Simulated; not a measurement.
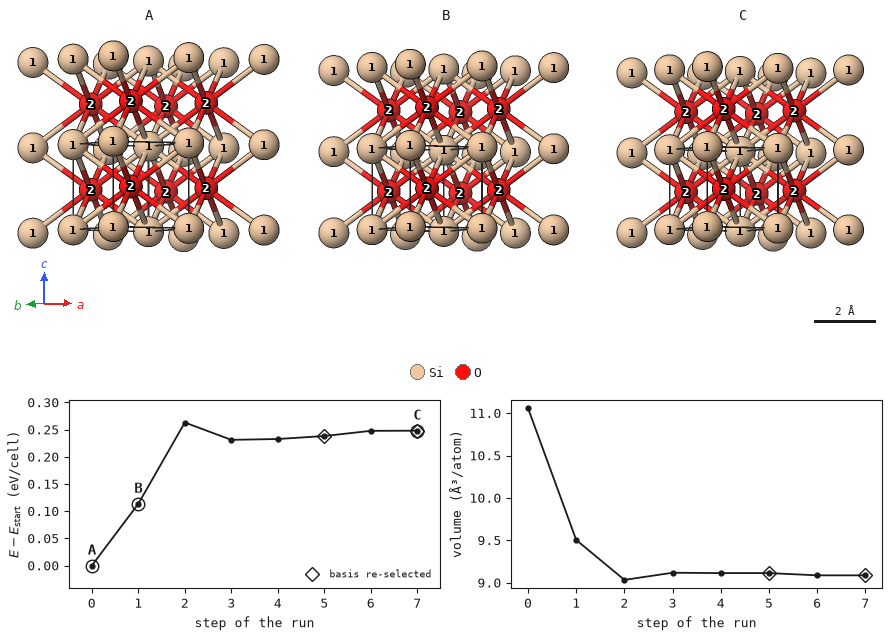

Frames of a relaxation of crystalline SiO (a generated structure, set up in Pm-3m), marked on the history of the run. A ball-and-stick model of the cell of the calculation, repeated 2 × 2 × 2 with one cell outlined, seen from a free direction.

The run lets cell and atoms move.

Level of theory: Kohn-Sham DFT of a periodic cell, PBEsol, built-in PAW.

The input:
```yaml
crystal:
  lattice:
    - [2.80697, 0.0, 0.0]
    - [0.0, 2.80697, 0.0]
    - [0.0, 0.0, 2.80697]
  atoms:
    - { symbol: Si, position: [0.0, 0.0, 0.0] }
    - { symbol: O, position: [0.5, 0.5, 0.5] }
hamiltonian:
  xc: pbesol
  pseudopotentials: { kind: paw }
kpoints:
  mp_grid: { grid: [9, 9, 9] }
scf:
  occupations: { method: fermi_dirac, width: 0.05 }
output:
  forces: true
  stress: true
  eigenvalues: true
relax:
  f_tol: 0.01
  max_steps: 40
  cell: { stress_tol: 0.05, p_target: 30.0 }
```

Launched with:
```bash
dft run input.yaml --threads 2 --pin off --max-ram 5632MiB --backend cpu --events-out ev --progress --plain --runs-dir out
```

Describe the path.

Answer. The energy rises by 0.248 eV per cell of the calculation in 5 accepted moves (7 points after the start). With the target pressure of 30 GPa, the enthalpy E + pV changes by −0.490 eV per cell of the calculation. All forces vanish by symmetry, so only the cell relaxes. Pressure: −4.84 GPa at the start and 30.00 GPa at the end. The SCF was repeated twice at an unchanged geometry on a basis and grid sized afresh for the cell, which shifted the energy by 5.5 meV per cell of the calculation at most. The atoms keep their places relative to the cell (all moves are under 0.005 Å). The volume changes by −17.8 %, with a = b = c 2.807 → 2.629 Å (−6.3 %). Near-neighbour distances that change, for instance: Si1–O2 2.431 → 2.277 Å. The space group stays Pm-3m (No. 221). The run took 1.5 s on 2 threads of AMD EPYC 9R45 96-Core Processor (Zen 5), with other jobs on the host, peak memory 0.34 GiB. Energy changes below include the shifts from bases selected anew. From step 0 to 1: volume −14.0 %, energy +0.114 eV per cell of the calculation. From step 1 to 7: volume −4.4 %, energy +0.134 eV per cell of the calculation.

```
step  E − E(0), meV/atom  pressure, GPa  volume, Å³/atom                      note
   0                0.00          -4.84           11.058                          
   1               56.81          20.56            9.505                          
   2              131.56          32.17            9.034                          
   3              115.61          29.88            9.118                          
   4              116.39          30.00            9.114                          
   5              119.13          29.30            9.114  same geometry, new basis
   6              123.90          30.02            9.088                          
   7              124.02          30.00            9.088  same geometry, new basis
```
